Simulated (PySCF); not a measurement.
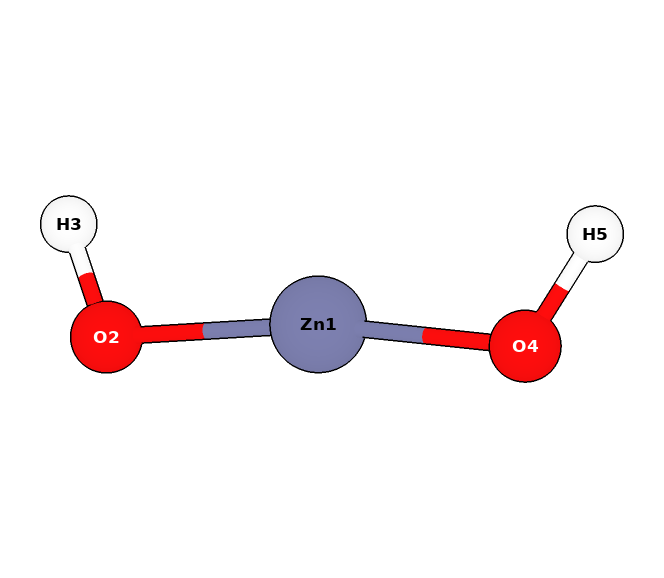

Computed geometry: PBE0-D3(BJ)/def2-SVP optimisation. No frequency run is at hand to confirm it as a minimum. Level of theory: PBE/pcJ-1 (pcSseg-1 on Zn) indirect spin-spin coupling, non-relativistic, gas phase (PySCF 2.14.0). Isotopes: 1H, 17O.

Give the spin–spin coupling constants of these pairs, with the number of bonds between them: O2/H3, O4/H5, O2/O4.

```csv
pair,bonds apart,J (Hz)
"O2, H3",1,−61.1
"O4, H5",1,−61.1
"O2, O4",2,−4.3
```

Timing: the PBE/pcJ-1 Zn:pcSseg-1 indirect spin-spin coupling run behind this (5 atoms in its input) needed 6.3 s of wall time on one thread (processor not recorded).
